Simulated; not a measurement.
## Geometry relaxation of C₃H₉B

- system: C₃H₉B, SMILES CB(C)C
- method: B3LYP/def2-SVP, RKS

The geometry comes from this level: PBE0-D4/def2-TZVP. Figures and captions count atoms from 1; the log counts them from 0 in places.

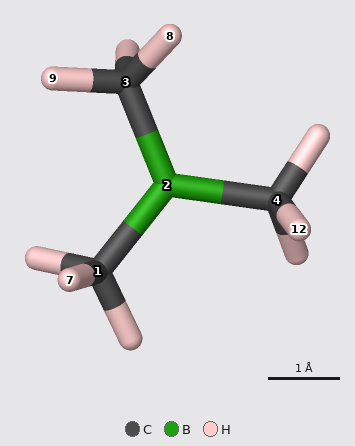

The structure as given in the input (stick view, seen on its broad side; atoms are numbered from 1 in the order of the input). Bond lengths as drawn: B–C 1.57 Å and C–H 1.09 to 1.10 Å.

## Input
```yaml
crystal:
  periodic: [false, false, false]
  atoms:
    - {symbol: C, position_ang: [-0.854410, 1.203250, -0.526250]}
    - {symbol: B, position_ang: [0.009670, -0.001820, -0.012960]}
    - {symbol: C, position_ang: [1.025940, 0.218020, 1.160910]}
    - {symbol: C, position_ang: [-0.157970, -1.424520, -0.651290]}
    - {symbol: H, position_ang: [-1.389200, 1.030580, -1.462480]}
    - {symbol: H, position_ang: [-0.260570, 2.119020, -0.618160]}
    - {symbol: H, position_ang: [-1.603200, 1.429680, 0.246020]}
    - {symbol: H, position_ang: [1.086650, -0.636310, 1.841660]}
    - {symbol: H, position_ang: [0.876090, 1.133000, 1.738570]}
    - {symbol: H, position_ang: [2.022550, 0.291940, 0.699870]}
    - {symbol: H, position_ang: [-0.238440, -1.389520, -1.742070]}
    - {symbol: H, position_ang: [-1.123710, -1.821720, -0.305050]}
    - {symbol: H, position_ang: [0.606590, -2.151600, -0.368790]}
basis:
  gaussian: {orbitals: def2-SVP}
hamiltonian: {xc: {name: B3LYP}}
relax: {}
```

Command:
```bash
dft run run.yaml --threads 1 --pin off --max-ram 3480MiB --events-out events.jsonl --progress --plain --runs-dir runs
```

## Log
```
The last accepted step is kept in runs//last_step.txt (removed where the run ends without a failure and the disk answers)
Functional definition: B3LYP
  name "B3LYP"
  parameter a0 = 0.2
  parameter ax = 0.72
  parameter ac = 0.81
  exchange = (1 - a0 - ax)*slater_x + ax*b88_x + a0*exact_x
  correlation = (1 - ac)*vwn_rpa_c + ac*lyp_c
1154 factors; integrals over basis functions are off by at most 3.3e-4 eV
mean field evaluation 1: about -3920.0213 eV, gradient 7.0e1 eV
mean field evaluation 2: about -3915.9883 eV, gradient 7.7e1 eV
mean field evaluation 4: about -3932.2026 eV, gradient 1.9e0 eV
mean field evaluation 8: about -3932.2113 eV, gradient 8.9e-3 eV
mean field -3932.21133162 eV, -144.5061010883 hartree, gradient 4.8e-5 eV, S^2 0.000000; 0 other end points of the search recorded, 0 dependent functions left out
the calculation of the forces begins
reference -3932.21156027 eV, -144.5061094912 hartree; 16, 16 occupied and 85, 85 virtual orbitals, 1154 factors
relax step   1: F+E_penalty+E_count = -3932.21133162 eV  Δ(F+E_penalty+E_count) = +0.000e0 eV  max|allowed force component| = 3.181e-1 eV/Å  Δτ_max = 0.0000 Å  (23 SCF iters, accepted)
these checks for a lower state are left out or cut short: starts, cluster_reference, orbital_swaps, neighbouring_geometries, increment
1154 factors; integrals over basis functions are off by at most 3.4e-4 eV
mean field evaluation 16: about -3932.2289 eV, gradient 1.3e-3 eV
mean field -3932.22726610 eV, -144.5066866699 hartree, gradient 3.8e-5 eV, S^2 0.000000; 0 other end points of the search recorded, 0 dependent functions left out
the calculation of the forces begins
reference -3932.22749532 eV, -144.5066950937 hartree; 16, 16 occupied and 85, 85 virtual orbitals, 1154 factors
relax step   2: F+E_penalty+E_count = -3932.22726610 eV  Δ(F+E_penalty+E_count) = -1.593e-2 eV  max|allowed force component| = 8.376e-2 eV/Å  Δτ_max = 0.0139 Å  (23 SCF iters, accepted)
these checks for a lower state are left out or cut short: starts, cluster_reference, orbital_swaps, neighbouring_geometries, increment
1154 factors; integrals over basis functions are off by at most 3.5e-4 eV
mean field -3932.22860905 eV, -144.5067360223 hartree, gradient 1.3e-5 eV, S^2 0.000000; 0 other end points of the search recorded, 0 dependent functions left out
the calculation of the forces begins
reference -3932.22883851 eV, -144.5067444549 hartree; 16, 16 occupied and 85, 85 virtual orbitals, 1154 factors
relax step   3: F+E_penalty+E_count = -3932.22860905 eV  Δ(F+E_penalty+E_count) = -1.343e-3 eV  max|allowed force component| = 1.780e-3 eV/Å  Δτ_max = 0.0055 Å  (21 SCF iters, accepted)
1154 factors; integrals over basis functions are off by at most 3.5e-4 eV
mean field evaluation 32: about -3932.2303 eV, gradient 7.4e-2 eV
```

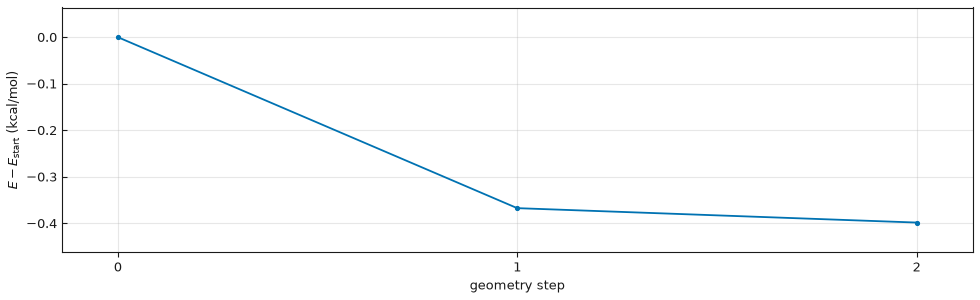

Progress of the relaxation, step by step (the first geometry is step 0 here and step 1 in the log).

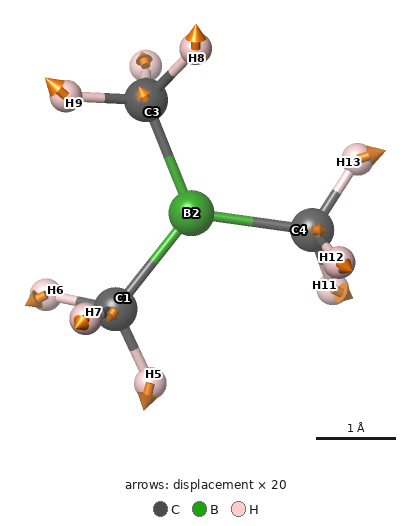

The starting structure with the displacements as orange arrows, magnified 20 times (ball-and-stick view, seen on its broad side). The two geometries are laid on each other by the best rigid fit. The energy falls by 0.40 kcal/mol in 2 geometry steps. The largest force component goes from 0.32 to 0.0018 eV/Å. The atom that moves furthest after the best rigid fit is H13 (0.019 Å). By element the largest moves are H 0.019 Å, C 0.010 Å, B 0.001 Å. Among the contacts that change: B2–C3 1.568 → 1.578 Å, C1–H6 1.095 → 1.105 Å, C1–H7 1.099 → 1.109 Å, C1–H5 1.092 → 1.101 Å. (Atoms are counted from 1 in the order of the input.)

```
mean field -3932.22860905 eV, -144.5067360223 hartree, gradient 1.3e-5 eV, S^2 0.000000; 1 other end points of the search recorded, 0 dependent functions left out
the calculation of the forces begins
reference -3932.22883851 eV, -144.5067444549 hartree; 16, 16 occupied and 85, 85 virtual orbitals, 1154 factors
Total energy: -3932.22883851 eV, -144.5067444549 hartree
Atom 0 at    -0.859739     1.210280    -0.530564 Å, force     0.000557     0.000354     0.001780 eV/Å
Atom 1 at     0.010265    -0.001940    -0.013354 Å, force    -0.000035    -0.000475     0.000937 eV/Å
Atom 2 at     1.031040     0.219973     1.169527 Å, force     0.000175    -0.001403    -0.001367 eV/Å
Atom 3 at    -0.157135    -1.433699    -0.656039 Å, force    -0.001272     0.001527    -0.000013 eV/Å
Atom 4 at    -1.400848     1.038988    -1.474198 Å, force    -0.000548    -0.000488    -0.001615 eV/Å
Atom 5 at    -0.261855     2.134538    -0.622369 Å, force     0.000513     0.001129    -0.000568 eV/Å
Atom 6 at    -1.613571     1.436206     0.250149 Å, force    -0.001052     0.000340    -0.000064 eV/Å
Atom 7 at     1.094395    -0.641107     1.856480 Å, force     0.000351    -0.000755     0.001068 eV/Å
Atom 8 at     0.883302     1.142938     1.752493 Å, force    -0.000573     0.001102     0.000618 eV/Å
Atom 9 at     2.034396     0.293676     0.700960 Å, force     0.001343     0.000510    -0.000126 eV/Å
Atom 10 at    -0.237710    -1.399491    -1.756198 Å, force     0.000060    -0.000433    -0.001281 eV/Å
Atom 11 at    -1.132691    -1.829863    -0.306559 Å, force    -0.000831    -0.000793     0.000294 eV/Å
Atom 12 at     0.610141    -2.170499    -0.370348 Å, force     0.001313    -0.000616     0.000338 eV/Å
Dipole moment:    -0.007293     0.001548     0.008963 e Å
```

## Trajectory as extended XYZ (Å, eV, eV/Å), 3 frames, from step=1 to step=3
```
13
Properties=species:S:1:pos:R:3:forces:R:3 step=1 energy=-3932.21133
C    -0.8544    1.2032   -0.5262    0.0450  -0.0733  -0.0177
B     0.0097   -0.0018   -0.0130   -0.0001   0.0007  -0.0008
C     1.0259    0.2180    1.1609   -0.0858   0.0036  -0.0231
C    -0.1580   -1.4245   -0.6513    0.0559   0.0644   0.0252
H    -1.3892    1.0306   -1.4625   -0.1617  -0.0384  -0.2735
H    -0.2606    2.1190   -0.6182    0.1687   0.2642  -0.0283
H    -1.6032    1.4297    0.2460   -0.2047   0.0573   0.2177
H     1.0866   -0.6363    1.8417    0.0220  -0.2455   0.2013
H     0.8761    1.1330    1.7386   -0.0330   0.2649   0.1746
H     2.0225    0.2919    0.6999    0.2665   0.0195  -0.1349
H    -0.2384   -1.3895   -1.7421   -0.0234   0.0069  -0.3181
H    -1.1237   -1.8217   -0.3050   -0.2652  -0.1021   0.1008
H     0.6066   -2.1516   -0.3688    0.2158  -0.2222   0.0767
13
Properties=species:S:1:pos:R:3:forces:R:3 step=2 energy=-3932.22727
C    -0.8582    1.2081   -0.5295    0.0108  -0.0159  -0.0079
B     0.0101   -0.0019   -0.0132    0.0012  -0.0012  -0.0009
C     1.0294    0.2195    1.1671   -0.0256   0.0015   0.0010
C    -0.1572   -1.4309   -0.6546    0.0192   0.0141   0.0021
H    -1.3980    1.0363   -1.4710   -0.0410  -0.0090  -0.0711
H    -0.2611    2.1299   -0.6213    0.0434   0.0712  -0.0092
H    -1.6102    1.4341    0.2492   -0.0584   0.0174   0.0600
H     1.0917   -0.6400    1.8523    0.0067  -0.0627   0.0543
H     0.8813    1.1405    1.7484   -0.0082   0.0675   0.0464
H     2.0308    0.2928    0.7005    0.0773   0.0058  -0.0381
H    -0.2381   -1.3960   -1.7523   -0.0053  -0.0005  -0.0838
H    -1.1300   -1.8273   -0.3059   -0.0755  -0.0302   0.0284
H     0.6095   -2.1651   -0.3699    0.0554  -0.0579   0.0188
13
Properties=species:S:1:pos:R:3:forces:R:3 step=3 energy=-3932.22861
C    -0.8597    1.2103   -0.5306    0.0006   0.0004   0.0018
B     0.0103   -0.0019   -0.0134    0.0000  -0.0005   0.0009
C     1.0310    0.2200    1.1695    0.0002  -0.0014  -0.0014
C    -0.1571   -1.4337   -0.6560   -0.0013   0.0015   0.0000
H    -1.4008    1.0390   -1.4742   -0.0005  -0.0005  -0.0016
H    -0.2619    2.1345   -0.6224    0.0005   0.0011  -0.0006
H    -1.6136    1.4362    0.2501   -0.0011   0.0003  -0.0001
H     1.0944   -0.6411    1.8565    0.0004  -0.0008   0.0011
H     0.8833    1.1429    1.7525   -0.0006   0.0011   0.0006
H     2.0344    0.2937    0.7010    0.0013   0.0005  -0.0001
H    -0.2377   -1.3995   -1.7562    0.0001  -0.0004  -0.0013
H    -1.1327   -1.8299   -0.3066   -0.0008  -0.0008   0.0003
H     0.6101   -2.1705   -0.3703    0.0013  -0.0006   0.0003
```

## Results in brief

- outcome: converged
- total energy: −144.506744 hartree
- basis functions: 101
- largest force: 0.002 eV/Å
- SCF solution under orbital rotations: stable
- dipole moment: 0.06 D
- hardware: 1 thread of Arm Neoverse V2, 112 GiB of memory available, shared host
- wall time: 16 s
- peak memory: 0.19 GiB
